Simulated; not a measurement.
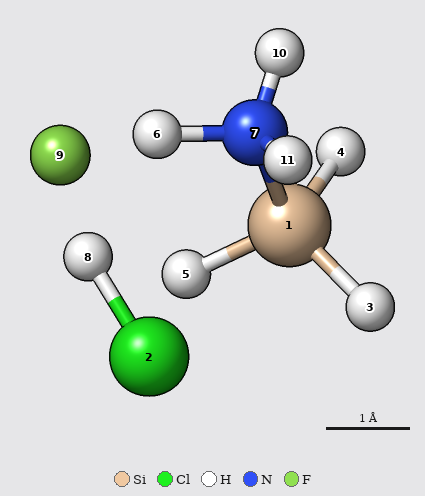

Fig. 1: The structure as given in the input (ball-and-stick view, seen at a tilt; atoms are numbered from 1 in the order of the input).

**Run report: SiNH7ClF, molecular dynamics (part 1 of 3)**

The run: molecular dynamics of SiNH7ClF. Method and program: RKS B3LYP-D4/def2-mTZVP.

It belongs to a series of runs on one base structure; here: dynamics from the highest image of the converged band. Figures and captions count atoms from 1; the log counts them from 0 in places.

Input:
```yaml
crystal:
  periodic: [false, false, false]
  atoms:
    - { symbol: Si, position_ang: [-1.201583, 0.633538, -0.366611] }
    - { symbol: Cl, position_ang: [0.997802, -1.855526, -1.467246] }
    - { symbol: H, position_ang: [-1.034379, 0.9343, -1.796694] }
    - { symbol: H, position_ang: [-1.975683, 1.701322, 0.304696] }
    - { symbol: H, position_ang: [-1.783882, -0.686134, -0.096838] }
    - { symbol: H, position_ang: [0.716761, -0.335632, 0.946516] }
    - { symbol: "N", position_ang: [0.447678, 0.705832, 0.422953] }
    - { symbol: H, position_ang: [1.070039, -1.860357, -0.027836] }
    - { symbol: F, position_ang: [1.022939, -1.498936, 1.251503] }
    - { symbol: H, position_ang: [0.550724, 1.458915, 1.100053] }
    - { symbol: H, position_ang: [1.189486, 0.802676, -0.270597] }
basis:
  gaussian: { orbitals: def2-mTZVP }
hamiltonian:
  xc: b3lyp
  dispersion: d4
md:
  timestep: 0.5
  n_steps: 200
  ensemble: nve
  temperature: 100.0
  initial_velocities: maxwell_boltzmann
  seed: 9783
```

Run on 2 threads of Arm Neoverse V1, 24 GiB of memory available, shared host.

Run as:
```bash
dft run input.yaml --threads 2 --pin off --max-ram 3072MiB --backend cpu --events-out ev --progress --plain --runs-dir out
```

What the program printed:
```
Engine: dft, aarch64-unknown-linux-gnu
Functional definition: B3LYP
  parameter a0 = 0.2
  parameter ax = 0.72
  parameter ac = 0.81
  exchange = (1 - a0 - ax)*slater_x + ax*b88_x + a0*exact_x
  correlation = (1 - ac)*vwn_rpa_c + ac*lyp_c
1003 factors; integrals over basis functions are off by at most 6.4e-4 eV
mean field evaluation 1: about -24719.1309 eV, gradient 6.1e1 eV
mean field evaluation 2: about -24712.5316 eV, gradient 8.5e1 eV
mean field evaluation 4: about -24725.2608 eV, gradient 4.8e0 eV
mean field evaluation 8: about -24725.3277 eV, gradient 2.3e-2 eV
mean field -24725.32768339 eV, -908.6390329356 hartree, gradient 1.0e-5 eV, S^2 0.000000; 0 other end points of the search recorded, 0 dependent functions left out
the calculation of the forces begins
reference -24725.32795310 eV, -908.6390428474 hartree; 27, 27 occupied and 76, 76 virtual orbitals, 1003 factors
md step     0: t =     0.00 fs  T =   100.0 K  F+E_penalty+E_count = -24725.65097310 eV  E_kin = 0.116334 eV  conserved = -24725.53463910 eV  (25 SCF iters)
these checks for a lower state are left out or cut short: starts, cluster_reference, orbital_swaps, neighbouring_geometries, increment
1003 factors; integrals over basis functions are off by at most 6.4e-4 eV
mean field evaluation 16: about -24725.2952 eV, gradient 5.8e-1 eV
mean field -24725.32528204 eV, -908.6389446875 hartree, gradient 2.4e-5 eV, S^2 0.000000; 0 other end points of the search recorded, 0 dependent functions left out
the calculation of the forces begins
reference -24725.32555175 eV, -908.6389545993 hartree; 27, 27 occupied and 76, 76 virtual orbitals, 1003 factors
md step     1: t =     0.50 fs  T =    98.0 K  F+E_penalty+E_count = -24725.64861781 eV  E_kin = 0.113997 eV  conserved = -24725.53462054 eV  (23 SCF iters)
[... from here on the SCF iterations and repeated set-up lines of each step are left out, up to the last step ...]
md step     2: t =     1.00 fs  T =    92.6 K  F+E_penalty+E_count = -24725.64229884 eV  E_kin = 0.107744 eV  conserved = -24725.53455509 eV  (23 SCF iters)
md step     3: t =     1.50 fs  T =    84.8 K  F+E_penalty+E_count = -24725.63307157 eV  E_kin = 0.098615 eV  conserved = -24725.53445666 eV  (23 SCF iters)
md step     4: t =     2.00 fs  T =    75.8 K  F+E_penalty+E_count = -24725.62250167 eV  E_kin = 0.088154 eV  conserved = -24725.53434760 eV  (23 SCF iters)
md step     5: t =     2.50 fs  T =    67.1 K  F+E_penalty+E_count = -24725.61231359 eV  E_kin = 0.078061 eV  conserved = -24725.53425261 eV  (23 SCF iters)
md step     6: t =     3.00 fs  T =    60.0 K  F+E_penalty+E_count = -24725.60400393 eV  E_kin = 0.069812 eV  conserved = -24725.53419216 eV  (23 SCF iters)
md step     7: t =     3.50 fs  T =    55.3 K  F+E_penalty+E_count = -24725.59852351 eV  E_kin = 0.064347 eV  conserved = -24725.53417682 eV  (23 SCF iters)
md step     8: t =     4.00 fs  T =    53.2 K  F+E_penalty+E_count = -24725.59611562 eV  E_kin = 0.061911 eV  conserved = -24725.53420433 eV  (23 SCF iters)
md step     9: t =     4.50 fs  T =    53.4 K  F+E_penalty+E_count = -24725.59635306 eV  E_kin = 0.062092 eV  conserved = -24725.53426095 eV  (23 SCF iters)
md step    10: t =     5.00 fs  T =    55.0 K  F+E_penalty+E_count = -24725.59835236 eV  E_kin = 0.064026 eV  conserved = -24725.53432666 eV  (23 SCF iters)
md step    11: t =     5.50 fs  T =    57.3 K  F+E_penalty+E_count = -24725.60108327 eV  E_kin = 0.066701 eV  conserved = -24725.53438256 eV  (23 SCF iters)
md step    12: t =     6.00 fs  T =    59.5 K  F+E_penalty+E_count = -24725.60365951 eV  E_kin = 0.069242 eV  conserved = -24725.53441757 eV  (23 SCF iters)
md step    13: t =     6.50 fs  T =    61.1 K  F+E_penalty+E_count = -24725.60551130 eV  E_kin = 0.071081 eV  conserved = -24725.53443077 eV  (23 SCF iters)
md step    14: t =     7.00 fs  T =    61.9 K  F+E_penalty+E_count = -24725.60640092 eV  E_kin = 0.071971 eV  conserved = -24725.53442956 eV  (23 SCF iters)
md step    15: t =     7.50 fs  T =    61.8 K  F+E_penalty+E_count = -24725.60631643 eV  E_kin = 0.071893 eV  conserved = -24725.53442300 eV  (23 SCF iters)
md step    16: t =     8.00 fs  T =    61.0 K  F+E_penalty+E_count = -24725.60533556 eV  E_kin = 0.070919 eV  conserved = -24725.53441633 eV  (23 SCF iters)
md step    17: t =     8.50 fs  T =    59.4 K  F+E_penalty+E_count = -24725.60354720 eV  E_kin = 0.069139 eV  conserved = -24725.53440856 eV  (23 SCF iters)
md step    18: t =     9.00 fs  T =    57.3 K  F+E_penalty+E_count = -24725.60106592 eV  E_kin = 0.066671 eV  conserved = -24725.53439469 eV  (23 SCF iters)
md step    19: t =     9.50 fs  T =    54.8 K  F+E_penalty+E_count = -24725.59810612 eV  E_kin = 0.063736 eV  conserved = -24725.53437052 eV  (23 SCF iters)
md step    20: t =    10.00 fs  T =    52.2 K  F+E_penalty+E_count = -24725.59504362 eV  E_kin = 0.060707 eV  conserved = -24725.53433682 eV  (23 SCF iters)
md step    21: t =    10.50 fs  T =    49.9 K  F+E_penalty+E_count = -24725.59240235 eV  E_kin = 0.058102 eV  conserved = -24725.53430023 eV  (26 SCF iters)
md step    22: t =    11.00 fs  T =    48.5 K  F+E_penalty+E_count = -24725.59074928 eV  E_kin = 0.056478 eV  conserved = -24725.53427148 eV  (23 SCF iters)
md step    23: t =    11.50 fs  T =    48.4 K  F+E_penalty+E_count = -24725.59052830 eV  E_kin = 0.056267 eV  conserved = -24725.53426093 eV  (23 SCF iters)
md step    24: t =    12.00 fs  T =    49.5 K  F+E_penalty+E_count = -24725.59189589 eV  E_kin = 0.057621 eV  conserved = -24725.53427517 eV  (23 SCF iters)
md step    25: t =    12.50 fs  T =    51.8 K  F+E_penalty+E_count = -24725.59462016 eV  E_kin = 0.060306 eV  conserved = -24725.53431389 eV  (23 SCF iters)
md step    26: t =    13.00 fs  T =    54.8 K  F+E_penalty+E_count = -24725.59808898 eV  E_kin = 0.063720 eV  conserved = -24725.53436900 eV  (23 SCF iters)
md step    27: t =    13.50 fs  T =    57.6 K  F+E_penalty+E_count = -24725.60144028 eV  E_kin = 0.067014 eV  conserved = -24725.53442607 eV  (24 SCF iters)
md step    28: t =    14.00 fs  T =    59.6 K  F+E_penalty+E_count = -24725.60379078 eV  E_kin = 0.069323 eV  conserved = -24725.53446786 eV  (24 SCF iters)
md step    29: t =    14.50 fs  T =    60.2 K  F+E_penalty+E_count = -24725.60450701 eV  E_kin = 0.070028 eV  conserved = -24725.53447933 eV  (24 SCF iters)
md step    30: t =    15.00 fs  T =    59.3 K  F+E_penalty+E_count = -24725.60343785 eV  E_kin = 0.068985 eV  conserved = -24725.53445308 eV  (24 SCF iters)
md step    31: t =    15.50 fs  T =    57.3 K  F+E_penalty+E_count = -24725.60102455 eV  E_kin = 0.066631 eV  conserved = -24725.53439326 eV  (24 SCF iters)
md step    32: t =    16.00 fs  T =    54.9 K  F+E_penalty+E_count = -24725.59822981 eV  E_kin = 0.063914 eV  conserved = -24725.53431553 eV  (24 SCF iters)
md step    33: t =    16.50 fs  T =    53.3 K  F+E_penalty+E_count = -24725.59628764 eV  E_kin = 0.062045 eV  conserved = -24725.53424278 eV  (24 SCF iters)
md step    34: t =    17.00 fs  T =    53.4 K  F+E_penalty+E_count = -24725.59634661 eV  E_kin = 0.062150 eV  conserved = -24725.53419686 eV  (24 SCF iters)
md step    35: t =    17.50 fs  T =    55.8 K  F+E_penalty+E_count = -24725.59913256 eV  E_kin = 0.064942 eV  conserved = -24725.53419057 eV  (24 SCF iters)
md step    36: t =    18.00 fs  T =    60.6 K  F+E_penalty+E_count = -24725.60475166 eV  E_kin = 0.070528 eV  conserved = -24725.53422354 eV  (24 SCF iters)
md step    37: t =    18.50 fs  T =    67.4 K  F+E_penalty+E_count = -24725.61269424 eV  E_kin = 0.078410 eV  conserved = -24725.53428448 eV  (24 SCF iters)
md step    38: t =    19.00 fs  T =    75.3 K  F+E_penalty+E_count = -24725.62201118 eV  E_kin = 0.087655 eV  conserved = -24725.53435637 eV  (30 SCF iters)
md step    39: t =    19.50 fs  T =    83.5 K  F+E_penalty+E_count = -24725.63157704 eV  E_kin = 0.097154 eV  conserved = -24725.53442335 eV  (30 SCF iters)
md step    40: t =    20.00 fs  T =    91.0 K  F+E_penalty+E_count = -24725.64033838 eV  E_kin = 0.105863 eV  conserved = -24725.53447491 eV  (30 SCF iters)
md step    41: t =    20.50 fs  T =    97.1 K  F+E_penalty+E_count = -24725.64747950 eV  E_kin = 0.112972 eV  conserved = -24725.53450737 eV  (30 SCF iters)
md step    42: t =    21.00 fs  T =   101.4 K  F+E_penalty+E_count = -24725.65248439 eV  E_kin = 0.117962 eV  conserved = -24725.53452257 eV  (26 SCF iters)
md step    43: t =    21.50 fs  T =   103.7 K  F+E_penalty+E_count = -24725.65511409 eV  E_kin = 0.120589 eV  conserved = -24725.53452491 eV  (30 SCF iters)
md step    44: t =    22.00 fs  T =   103.9 K  F+E_penalty+E_count = -24725.65534074 eV  E_kin = 0.120822 eV  conserved = -24725.53451905 eV  (30 SCF iters)
md step    45: t =    22.50 fs  T =   102.1 K  F+E_penalty+E_count = -24725.65327977 eV  E_kin = 0.118772 eV  conserved = -24725.53450824 eV  (30 SCF iters)
md step    46: t =    23.00 fs  T =    98.6 K  F+E_penalty+E_count = -24725.64914950 eV  E_kin = 0.114657 eV  conserved = -24725.53449225 eV  (30 SCF iters)
md step    47: t =    23.50 fs  T =    93.5 K  F+E_penalty+E_count = -24725.64327624 eV  E_kin = 0.108808 eV  conserved = -24725.53446835 eV  (30 SCF iters)
md step    48: t =    24.00 fs  T =    87.4 K  F+E_penalty+E_count = -24725.63613613 eV  E_kin = 0.101704 eV  conserved = -24725.53443257 eV  (30 SCF iters)
md step    49: t =    24.50 fs  T =    80.8 K  F+E_penalty+E_count = -24725.62840972 eV  E_kin = 0.094027 eV  conserved = -24725.53438244 eV  (30 SCF iters)
md step    50: t =    25.00 fs  T =    74.5 K  F+E_penalty+E_count = -24725.62100712 eV  E_kin = 0.086687 eV  conserved = -24725.53431987 eV  (30 SCF iters)
md step    51: t =    25.50 fs  T =    69.4 K  F+E_penalty+E_count = -24725.61501923 eV  E_kin = 0.080766 eV  conserved = -24725.53425367 eV  (30 SCF iters)
md step    52: t =    26.00 fs  T =    66.5 K  F+E_penalty+E_count = -24725.61156422 eV  E_kin = 0.077365 eV  conserved = -24725.53419934 eV  (30 SCF iters)
md step    53: t =    26.50 fs  T =    66.5 K  F+E_penalty+E_count = -24725.61153698 eV  E_kin = 0.077361 eV  conserved = -24725.53417562 eV  (24 SCF iters)
md step    54: t =    27.00 fs  T =    69.7 K  F+E_penalty+E_count = -24725.61532079 eV  E_kin = 0.081123 eV  conserved = -24725.53419775 eV  (23 SCF iters)
md step    55: t =    27.50 fs  T =    75.9 K  F+E_penalty+E_count = -24725.62256605 eV  E_kin = 0.088298 eV  conserved = -24725.53426848 eV  (23 SCF iters)
md step    56: t =    28.00 fs  T =    84.1 K  F+E_penalty+E_count = -24725.63215749 eV  E_kin = 0.097782 eV  conserved = -24725.53437553 eV  (23 SCF iters)
md step    57: t =    28.50 fs  T =    92.8 K  F+E_penalty+E_count = -24725.64242467 eV  E_kin = 0.107933 eV  conserved = -24725.53449138 eV  (23 SCF iters)
md step    58: t =    29.00 fs  T =   100.6 K  F+E_penalty+E_count = -24725.65156025 eV  E_kin = 0.116975 eV  conserved = -24725.53458551 eV  (23 SCF iters)
md step    59: t =    29.50 fs  T =   106.1 K  F+E_penalty+E_count = -24725.65808840 eV  E_kin = 0.123453 eV  conserved = -24725.53463512 eV  (24 SCF iters)
md step    60: t =    30.00 fs  T =   108.8 K  F+E_penalty+E_count = -24725.66121297 eV  E_kin = 0.126580 eV  conserved = -24725.53463275 eV  (30 SCF iters)
md step    61: t =    30.50 fs  T =   108.6 K  F+E_penalty+E_count = -24725.66093420 eV  E_kin = 0.126348 eV  conserved = -24725.53458627 eV  (27 SCF iters)
md step    62: t =    31.00 fs  T =   106.1 K  F+E_penalty+E_count = -24725.65793241 eV  E_kin = 0.123419 eV  conserved = -24725.53451331 eV  (30 SCF iters)
md step    63: t =    31.50 fs  T =   102.2 K  F+E_penalty+E_count = -24725.65330044 eV  E_kin = 0.118866 eV  conserved = -24725.53443424 eV  (30 SCF iters)
md step    64: t =    32.00 fs  T =    97.9 K  F+E_penalty+E_count = -24725.64823422 eV  E_kin = 0.113868 eV  conserved = -24725.53436580 eV  (23 SCF iters)
md step    65: t =    32.50 fs  T =    94.1 K  F+E_penalty+E_count = -24725.64377697 eV  E_kin = 0.109459 eV  conserved = -24725.53431747 eV  (24 SCF iters)
md step    66: t =    33.00 fs  T =    91.4 K  F+E_penalty+E_count = -24725.64067254 eV  E_kin = 0.106382 eV  conserved = -24725.53429081 eV  (24 SCF iters)
md step    67: t =    33.50 fs  T =    90.3 K  F+E_penalty+E_count = -24725.63933704 eV  E_kin = 0.105055 eV  conserved = -24725.53428181 eV  (23 SCF iters)
md step    68: t =    34.00 fs  T =    90.8 K  F+E_penalty+E_count = -24725.63991443 eV  E_kin = 0.105630 eV  conserved = -24725.53428478 eV  (23 SCF iters)
md step    69: t =    34.50 fs  T =    92.9 K  F+E_penalty+E_count = -24725.64235713 eV  E_kin = 0.108061 eV  conserved = -24725.53429592 eV  (23 SCF iters)
md step    70: t =    35.00 fs  T =    96.4 K  F+E_penalty+E_count = -24725.64647850 eV  E_kin = 0.112164 eV  conserved = -24725.53431460 eV  (23 SCF iters)
md step    71: t =    35.50 fs  T =   101.1 K  F+E_penalty+E_count = -24725.65196067 eV  E_kin = 0.117619 eV  conserved = -24725.53434191 eV  (23 SCF iters)
md step    72: t =    36.00 fs  T =   106.6 K  F+E_penalty+E_count = -24725.65834453 eV  E_kin = 0.123968 eV  conserved = -24725.53437695 eV  (24 SCF iters)
md step    73: t =    36.50 fs  T =   112.3 K  F+E_penalty+E_count = -24725.66504872 eV  E_kin = 0.130633 eV  conserved = -24725.53441589 eV  (24 SCF iters)
md step    74: t =    37.00 fs  T =   117.7 K  F+E_penalty+E_count = -24725.67143646 eV  E_kin = 0.136983 eV  conserved = -24725.53445350 eV  (30 SCF iters)
md step    75: t =    37.50 fs  T =   122.4 K  F+E_penalty+E_count = -24725.67690535 eV  E_kin = 0.142419 eV  conserved = -24725.53448633 eV  (30 SCF iters)
md step    76: t =    38.00 fs  T =   125.9 K  F+E_penalty+E_count = -24725.68095122 eV  E_kin = 0.146436 eV  conserved = -24725.53451487 eV  (30 SCF iters)
md step    77: t =    38.50 fs  T =   127.8 K  F+E_penalty+E_count = -24725.68317904 eV  E_kin = 0.148639 eV  conserved = -24725.53454041 eV  (30 SCF iters)
md step    78: t =    39.00 fs  T =   127.9 K  F+E_penalty+E_count = -24725.68329682 eV  E_kin = 0.148737 eV  conserved = -24725.53455965 eV  (30 SCF iters)
md step    79: t =    39.50 fs  T =   126.0 K  F+E_penalty+E_count = -24725.68117132 eV  E_kin = 0.146611 eV  conserved = -24725.53456026 eV  (30 SCF iters)
md step    80: t =    40.00 fs  T =   122.5 K  F+E_penalty+E_count = -24725.67700649 eV  E_kin = 0.142483 eV  conserved = -24725.53452319 eV  (30 SCF iters)
md step    81: t =    40.50 fs  T =   117.9 K  F+E_penalty+E_count = -24725.67159952 eV  E_kin = 0.137163 eV  conserved = -24725.53443668 eV  (30 SCF iters)
md step    82: t =    41.00 fs  T =   113.6 K  F+E_penalty+E_count = -24725.66647383 eV  E_kin = 0.132160 eV  conserved = -24725.53431427 eV  (27 SCF iters)
md step    83: t =    41.50 fs  T =   111.3 K  F+E_penalty+E_count = -24725.66362849 eV  E_kin = 0.129425 eV  conserved = -24725.53420304 eV  (24 SCF iters)
md step    84: t =    42.00 fs  T =   112.3 K  F+E_penalty+E_count = -24725.66481222 eV  E_kin = 0.130648 eV  conserved = -24725.53416407 eV  (23 SCF iters)
md step    85: t =    42.50 fs  T =   117.2 K  F+E_penalty+E_count = -24725.67062156 eV  E_kin = 0.136390 eV  conserved = -24725.53423166 eV  (23 SCF iters)
md step    86: t =    43.00 fs  T =   125.2 K  F+E_penalty+E_count = -24725.68000982 eV  E_kin = 0.145625 eV  conserved = -24725.53438435 eV  (23 SCF iters)
md step    87: t =    43.50 fs  T =   134.1 K  F+E_penalty+E_count = -24725.69061437 eV  E_kin = 0.156058 eV  conserved = -24725.53455633 eV  (23 SCF iters)
md step    88: t =    44.00 fs  T =   141.9 K  F+E_penalty+E_count = -24725.69973545 eV  E_kin = 0.165056 eV  conserved = -24725.53467975 eV  (30 SCF iters)
md step    89: t =    44.50 fs  T =   146.7 K  F+E_penalty+E_count = -24725.70536254 eV  E_kin = 0.170642 eV  conserved = -24725.53472058 eV  (30 SCF iters)
md step    90: t =    45.00 fs  T =   147.9 K  F+E_penalty+E_count = -24725.70672100 eV  E_kin = 0.172037 eV  conserved = -24725.53468373 eV  (30 SCF iters)
md step    91: t =    45.50 fs  T =   145.8 K  F+E_penalty+E_count = -24725.70423531 eV  E_kin = 0.169638 eV  conserved = -24725.53459706 eV  (30 SCF iters)
md step    92: t =    46.00 fs  T =   141.5 K  F+E_penalty+E_count = -24725.69913696 eV  E_kin = 0.164646 eV  conserved = -24725.53449081 eV  (30 SCF iters)
md step    93: t =    46.50 fs  T =   136.4 K  F+E_penalty+E_count = -24725.69300964 eV  E_kin = 0.158622 eV  conserved = -24725.53438780 eV  (24 SCF iters)
md step    94: t =    47.00 fs  T =   131.6 K  F+E_penalty+E_count = -24725.68743062 eV  E_kin = 0.153128 eV  conserved = -24725.53430227 eV  (23 SCF iters)
md step    95: t =    47.50 fs  T =   128.5 K  F+E_penalty+E_count = -24725.68373334 eV  E_kin = 0.149490 eV  conserved = -24725.53424316 eV  (23 SCF iters)
md step    96: t =    48.00 fs  T =   127.8 K  F+E_penalty+E_count = -24725.68285335 eV  E_kin = 0.148638 eV  conserved = -24725.53421580 eV  (23 SCF iters)
md step    97: t =    48.50 fs  T =   129.8 K  F+E_penalty+E_count = -24725.68523070 eV  E_kin = 0.151008 eV  conserved = -24725.53422242 eV  (23 SCF iters)
md step    98: t =    49.00 fs  T =   134.5 K  F+E_penalty+E_count = -24725.69076488 eV  E_kin = 0.156503 eV  conserved = -24725.53426171 eV  (23 SCF iters)
md step    99: t =    49.50 fs  T =   141.4 K  F+E_penalty+E_count = -24725.69882963 eV  E_kin = 0.164501 eV  conserved = -24725.53432901 eV  (23 SCF iters)
md step   100: t =    50.00 fs  T =   149.5 K  F+E_penalty+E_count = -24725.70834538 eV  E_kin = 0.173928 eV  conserved = -24725.53441727 eV  (23 SCF iters)
md step   101: t =    50.50 fs  T =   157.6 K  F+E_penalty+E_count = -24725.71789651 eV  E_kin = 0.183378 eV  conserved = -24725.53451812 eV  (30 SCF iters)
md step   102: t =    51.00 fs  T =   164.4 K  F+E_penalty+E_count = -24725.72588131 eV  E_kin = 0.191260 eV  conserved = -24725.53462090 eV  (30 SCF iters)
md step   103: t =    51.50 fs  T =   168.5 K  F+E_penalty+E_count = -24725.73070233 eV  E_kin = 0.195992 eV  conserved = -24725.53471066 eV  (27 SCF iters)
md step   104: t =    52.00 fs  T =   168.7 K  F+E_penalty+E_count = -24725.73102252 eV  E_kin = 0.196256 eV  conserved = -24725.53476609 eV  (30 SCF iters)
md step   105: t =    52.50 fs  T =   164.5 K  F+E_penalty+E_count = -24725.72610847 eV  E_kin = 0.191348 eV  conserved = -24725.53476094 eV  (30 SCF iters)
```

Time and hardware: the B3LYP-D4/def2-mTZVP dynamics run behind this (11 atoms in its input) took 8.2 min (wall time) on 2 threads of Arm Neoverse V1. The machine was shared with other jobs. The program was a development build.
